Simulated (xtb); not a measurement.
**C3H2F+ (SMILES Fc1c[cH+]1): GFN2-xTB**

Wanted: a geometry optimisation of C3H2F+. 

Program for the calculation: xtb 6.7.1.

6 further runs of the same task are left out: 6 set aside as unsound or not needed.

### Step 1. The structure to begin with

C3H2F+: 6 atoms, total charge +1, spin state singlet. As SMILES, `Fc1c[cH+]1`. Geometry: relaxed at GFN2-xTB. The run starts from this shape.

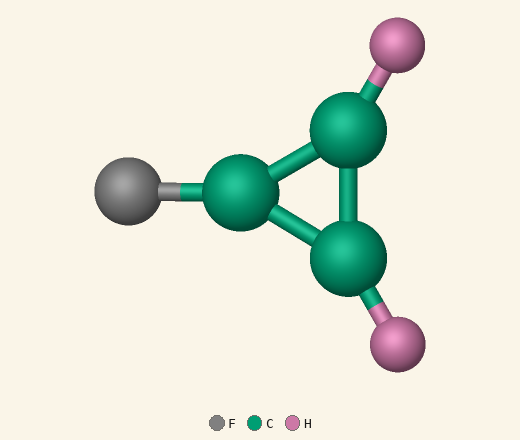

Viewed from a chosen angle; fluorine grey, carbon teal, hydrogen pink.

### Step 2. A structure relaxation at GFN2-xTB

mol.coord

```
$coord
     -0.881916285102     -3.463886883700      1.365818453835  f
     -0.336427941967     -1.323809842084      0.521980150144  c
      1.247540495694      0.231888292753     -0.861639523784  c
     -0.876984099916      1.225071652072      0.288050953177  c
      2.910386101797      0.501041984683     -2.002731746878  h
     -2.062579373245      2.829713693537      0.688540610769  h
$end
```

Started as:

```sh
$ xtb mol.coord --gfn 2 -c 1 --opt vtight > run.log 2> xtb.err
```

What it wrote:

```text
* xtb version 6.7.1
   ID    Z sym.   atoms
    1    9 f      1
    2    6 c      2-4
    3    1 h      5, 6

           -------------------------------------------------
          |                Calculation Setup                |
           -------------------------------------------------

          program call               : xtb mol.coord --gfn 2 -c 1 --opt vtight
          coordinate file            : mol.coord
          omp threads                :                     1

           -------------------------------------------------
          |                 G F N 2 - x T B                 |
           -------------------------------------------------

      * Hamiltonian:
        H0-scaling (s, p, d)           1.850000    2.230000    2.230000
        zeta-weighting                 0.500000
      * Dispersion:
        s8                             2.700000
        a1                             0.520000
        a2                             5.000000
        s9                             5.000000
      * Repulsion:
        kExp                           1.500000    1.000000
        rExp                           1.000000
      * Coulomb:
        alpha                          2.000000
        third order                    shell-resolved
        anisotropic                    true
        a3                             3.000000
        a5                             4.000000
        cn-shift                       1.200000
        cn-exp                         4.000000
        max-rad                        5.000000

          ...................................................
          :                      SETUP                      :
          :.................................................:
          :  # basis functions                  18          :
          :  # atomic orbitals                  18          :
          :  # shells                           10          :
          :  # electrons                        20          :
          :  max. iterations                   250          :
          :  Hamiltonian                  GFN2-xTB          :
          :  restarted?                      false          :
          :  GBSA solvation                  false          :
          :  PC potential                    false          :
          :  electronic temp.          300.0000000     K    :
          :  accuracy                    1.0000000          :
          :  -> integral cutoff          0.2500000E+02      :
          :  -> integral neglect         0.1000000E-07      :
          :  -> SCF convergence          0.1000000E-05 Eh   :
          :  -> wf. convergence          0.1000000E-03 e    :
          :  Broyden damping             0.4000000          :
          :  net charge                          1          :
          :  unpaired electrons                  0          :
          ...................................................

 iter      E             dE          RMSdq      gap      omega  full diag
   1    -11.7016940 -0.117017E+02  0.633E+00    4.28       0.0  T
   2    -11.7079376 -0.624356E-02  0.395E+00    4.66       1.0  T
   3    -11.6952265  0.127111E-01  0.169E+00    4.04       1.0  T
[... 6 lines of this table left out ...]
  10    -11.7119161 -0.115096E-08  0.666E-05    4.45     613.3  T

   *** convergence criteria satisfied after 10 iterations ***

         #    Occupation            Energy/Eh            Energy/eV
      -------------------------------------------------------------
         1        2.0000           -1.1344806             -30.8708
       ...           ...                  ...                  ...
         4        2.0000           -0.8882218             -24.1697
         5        2.0000           -0.8588727             -23.3711
         6        2.0000           -0.8293829             -22.5687
[... 8 lines of this table left out ...]
        15                         -0.2174907              -5.9182
       ...                                ...                  ...
        18                          0.4745213              12.9124
      -------------------------------------------------------------
                  HL-Gap            0.1634815 Eh            4.4486 eV
             Fermi-level           -0.6521696 Eh          -17.7464 eV

 SCC (total)                   0 d,  0 h,  0 min,  0.006 sec
 SCC setup                      ...        0 min,  0.000 sec (  2.563%)
 Dispersion                     ...        0 min,  0.000 sec (  0.939%)
 classical contributions        ...        0 min,  0.000 sec (  0.415%)
 integral evaluation            ...        0 min,  0.001 sec ( 14.782%)
 iterations                     ...        0 min,  0.003 sec ( 50.587%)
 molecular gradient             ...        0 min,  0.002 sec ( 26.371%)
 printout                       ...        0 min,  0.000 sec (  3.856%)

[... 3 lines left out ...]
         :: total energy             -11.547175338866 Eh    ::
[... 39 lines left out ...]
          :   energy convergence         0.1000000E-06 Eh   :
          :   grad. convergence          0.2000000E-03 Eh/α :
[... 26 lines left out ...]
 * total energy  :   -11.5471753 Eh     change       -0.1578471E-10 Eh
[... 16 lines left out ...]
 * total energy  :   -11.5471753 Eh     change        0.7272171E-07 Eh
[... 16 lines left out ...]
 * total energy  :   -11.5471754 Eh     change       -0.1206380E-06 Eh
[... 16 lines left out ...]
 * total energy  :   -11.5471755 Eh     change       -0.1395829E-06 Eh
[... 15 lines left out ...]
 * total energy  :   -11.5471755 Eh     change       -0.1678748E-07 Eh
[... 4 lines left out ...]
   *** GEOMETRY OPTIMIZATION CONVERGED AFTER 5 ITERATIONS ***
[... 2 lines left out ...]
 total energy gain   :        -0.0000002 Eh       -0.0001 kcal/mol
[... 15 lines left out ...]
 final structure:
[... 31 lines left out ...]
          |                Final Singlepoint                |
[... 18 lines left out ...]
          :  -> SCF convergence          0.1000000E-05 Eh   :
          :  -> wf. convergence          0.1000000E-03 e    :
[... 10 lines left out ...]
   *** convergence criteria satisfied after 3 iterations ***
[... 1 line left out ...]
         #    Occupation            Energy/Eh            Energy/eV
      -------------------------------------------------------------
         1        2.0000           -1.1345482             -30.8726
       ...           ...                  ...                  ...
         4        2.0000           -0.8882647             -24.1709
         5        2.0000           -0.8589294             -23.3727
         6        2.0000           -0.8293918             -22.5689
[... 8 lines of this table left out ...]
        15                         -0.2173506              -5.9144
       ...                                ...                  ...
        18                          0.4751525              12.9296
      -------------------------------------------------------------
                  HL-Gap            0.1634743 Eh            4.4484 eV
             Fermi-level           -0.6521886 Eh          -17.7470 eV

 SCC (total)                   0 d,  0 h,  0 min,  0.003 sec
 SCC setup                      ...        0 min,  0.000 sec (  3.181%)
 Dispersion                     ...        0 min,  0.000 sec (  0.950%)
 classical contributions        ...        0 min,  0.000 sec (  0.306%)
 integral evaluation            ...        0 min,  0.001 sec ( 19.795%)
 iterations                     ...        0 min,  0.001 sec ( 24.463%)
 molecular gradient             ...        0 min,  0.001 sec ( 45.658%)
 printout                       ...        0 min,  0.000 sec (  5.078%)

         :::::::::::::::::::::::::::::::::::::::::::::::::::::
         ::                     SUMMARY                     ::
         :::::::::::::::::::::::::::::::::::::::::::::::::::::
         :: total energy             -11.547175543174 Eh    ::
         :: gradient norm              0.000049618583 Eh/a0 ::
         :: HOMO-LUMO gap              4.448361092830 eV    ::
         ::.................................................::
         :: SCC energy               -11.712029818941 Eh    ::
         :: -> isotropic ES            0.148697653340 Eh    ::
         :: -> anisotropic ES         -0.014875995624 Eh    ::
         :: -> anisotropic XC          0.007464273993 Eh    ::
         :: -> dispersion             -0.001696203934 Eh    ::
         :: repulsion energy           0.164854275768 Eh    ::
         :: add. restraining           0.000000000000 Eh    ::
         :: total charge               1.000000000000 e     ::
         :::::::::::::::::::::::::::::::::::::::::::::::::::::

           -------------------------------------------------
          |                Property Printout                |
           -------------------------------------------------

    * Orbital Energies and Occupations

         #    Occupation            Energy/Eh            Energy/eV
      -------------------------------------------------------------
         1        2.0000           -1.1345482             -30.8726
         2        2.0000           -1.0039981             -27.3202
         3        2.0000           -0.8894963             -24.2044
[... 14 lines of this table left out ...]
        18                          0.4751525              12.9296
      -------------------------------------------------------------
                  HL-Gap            0.1634743 Eh            4.4484 eV
             Fermi-level           -0.6521886 Eh          -17.7470 eV

     #   Z          covCN         q      C6AA      α(0)
     1   9 f        0.785     0.040     9.031     3.550
     2   6 c        2.746     0.325    21.484     7.590
     3   6 c        2.887     0.079    26.238     8.398
     4   6 c        2.887     0.079    26.238     8.398
     5   1 h        0.926     0.239     0.922     1.501
     6   1 h        0.926     0.239     0.922     1.501

 Mol. C6AA /au·bohr⁶  :        388.282554
 Mol. C8AA /au·bohr⁸  :       9742.725898
 Mol. α(0) /au        :         30.937406

Wiberg/Mayer (AO) data.
largest (>0.10) Wiberg bond orders for each atom

 ---------------------------------------------------------------------------
     #   Z sym  total        # sym  WBO       # sym  WBO       # sym  WBO
 ---------------------------------------------------------------------------
     1   9 f    1.478 --     2 c    1.244     3 c    0.115     4 c    0.115
     2   6 c    3.854 --     3 c    1.294     4 c    1.294     1 f    1.244
     3   6 c    3.792 --     4 c    1.454     2 c    1.294     5 h    0.915
                             1 f    0.115
     4   6 c    3.792 --     3 c    1.454     2 c    1.294     6 h    0.915
                             1 f    0.115
     5   1 h    0.943 --     3 c    0.915
     6   1 h    0.943 --     4 c    0.915
 ---------------------------------------------------------------------------

Topologies differ in total number of bonds
Writing topology from bond orders to xtbtopo.mol

molecular dipole:
                 x           y           z       tot (Debye)
 q only:        0.087       0.342      -0.135
   full:        0.089       0.348      -0.137       0.978
molecular quadrupole (traceless):
                xx          xy          yy          xz          yz          zz
 q only:        1.071      -1.260       0.848      -2.911      -0.264      -1.919
  q+dip:        2.026      -2.158       0.286      -3.934       0.231      -2.312
   full:        1.648      -1.612      -0.611      -2.196       0.656      -1.037

           -------------------------------------------------
          |                Geometry Summary                 |
           -------------------------------------------------

      molecular mass/u    :       57.0464924
   center of mass at/Å    :       -0.1437415      -0.5644299       0.2225634
  moments of inertia/u·Å² :        0.1674989E+02   0.6914900E+02   0.8589890E+02
rotational constants/cm⁻¹ :        0.1006432E+01   0.2437871E+00   0.1962497E+00

 * 6 selected distances

     #   Z          #   Z                                           value/Å
     1   9 f        2   6 c                                       1.2508969
     2   6 c        3   6 c                                       1.3842246
     2   6 c        4   6 c                                       1.3842325 (max)
     3   6 c        4   6 c                                       1.3821993
     3   6 c        5   1 h                                       1.0766163
     4   6 c        6   1 h                                       1.0766123 (min)

 * 3 distinct bonds (by element types)

   Z      Z             #   av. dist./Å        max./Å        min./Å
   1 H    6 C           2     1.0766143     1.0766163     1.0766123
   6 C    6 C           3     1.3835521     1.3842325     1.3821993
   6 C    9 F           1     1.2508969     1.2508969     1.2508969

optimized geometry written to: xtbopt.coord

           -------------------------------------------------
          | TOTAL ENERGY              -11.547175543174 Eh   |
          | GRADIENT NORM               0.000049618583 Eh/α |
          | HOMO-LUMO GAP               4.448361092830 eV   |
           -------------------------------------------------

------------------------------------------------------------------------
------------------------------------------------------------------------
 total:
 * wall-time:     0 d,  0 h,  0 min,  0.071 sec
 *  cpu-time:     0 d,  0 h,  0 min,  0.053 sec
 * ratio c/w:     0.738 speedup
 SCF:
 * wall-time:     0 d,  0 h,  0 min,  0.006 sec
 *  cpu-time:     0 d,  0 h,  0 min,  0.006 sec
 * ratio c/w:     0.981 speedup
 ANC optimizer:
 * wall-time:     0 d,  0 h,  0 min,  0.024 sec
 *  cpu-time:     0 d,  0 h,  0 min,  0.024 sec
 * ratio c/w:     0.996 speedup
```

Standard error:

```text
normal termination of xtb
```

Wall time 0.16 s (1 thread of Intel Xeon at 2.50GHz (Skylake/Cascade Lake), shared host).

Steps, from the record of the run:

```
step  energy from the first frame kept (eV)
   0                                 0.0000
   1                                 0.0000
   2                                 0.0000
   3                                 0.0000
   4                                 0.0000
```

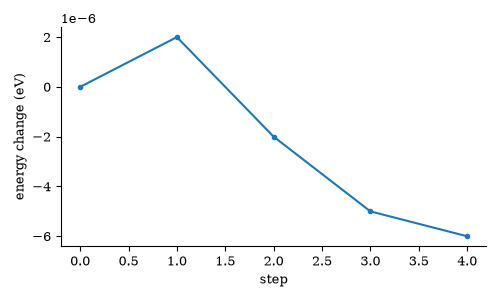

Energy along the run.

### Step 3. What came out

At GFN2-xTB:

```
                      quantity         value
       total energy at the end  -11.54718 Eh
                   HOMO energy     -19.97 eV
                   LUMO energy     -15.52 eV
                 HOMO–LUMO gap       4.45 eV
             dispersion energy  -4.45 kJ/mol
mean polarisability (D4 model)    30.9 bohr³
```

What this shows: At the final geometry: Bond lengths: F1–C2 1.251 Å, C2–C3 1.384 Å, C2–C4 1.384 Å, C3–C4 1.382 Å, C3–H5 1.077 Å, C4–H6 1.077 Å. Angles: F1–C2–C3 150.1°, F1–C2–C4 150.0°, C3–C2–C4 59.9°, C2–C3–C4 60.0°, C2–C4–C3 60.0°, C2–C3–H5 150.5°, C4–C3–H5 149.4°, C2–C4–H6 150.6°, C3–C4–H6 149.4°. The optimisation took 5 steps and changed the energy by -0.000 eV.
